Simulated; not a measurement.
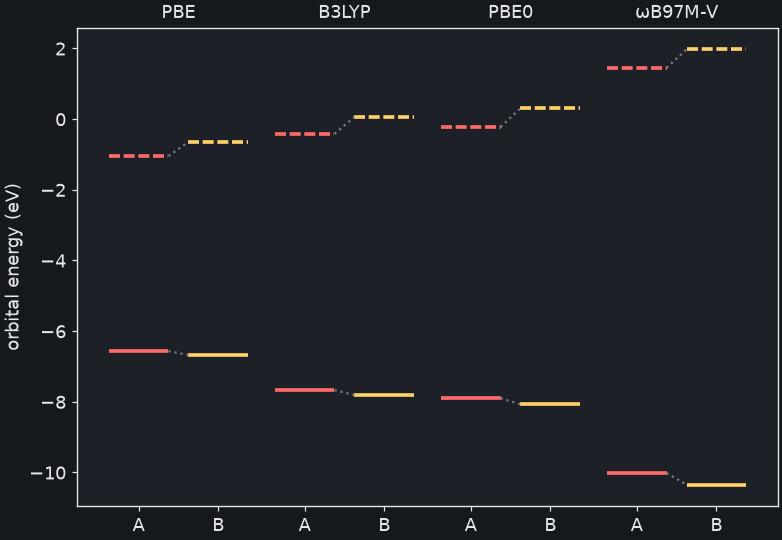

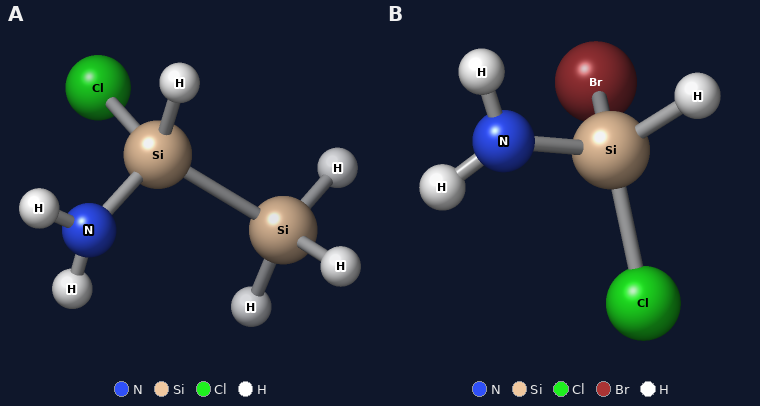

One change: A, Si₂NH₆Cl (SMILES N[Si@@H]([SiH3])Cl), becomes B, SiNH₃BrCl (SMILES N[Si@@H](Cl)Br). SiH₃ on Si is replaced by Br. HOMO (solid) and LUMO (dashed) computed in def2-TZVPP at PBE0-D4/def2-TZVP geometries, both minima by their frequencies, gas phase. Empty levels above zero depend strongly on the basis.

> What does the change do to HOMO and LUMO?

PBE: the HOMO falls by 0.11 eV, the LUMO rises by 0.40 eV, and the separation goes from 5.52 to 6.03 eV. B3LYP: the HOMO falls by 0.13 eV, the LUMO rises by 0.48 eV, and the separation goes from 7.25 to 7.87 eV. PBE0: the HOMO falls by 0.17 eV, the LUMO rises by 0.53 eV, and the separation goes from 7.67 to 8.38 eV. ωB97M-V: the HOMO falls by 0.33 eV, the LUMO rises by 0.52 eV, and the separation goes from 11.47 to 12.32 eV.

> Do the functionals agree on the effect?

They agree on the direction for both levels; the HOMO shift lies between −0.33 and −0.11 eV and the LUMO shift between 0.40 and 0.53 eV, while the separations themselves differ by up to 6.3 eV between functionals.
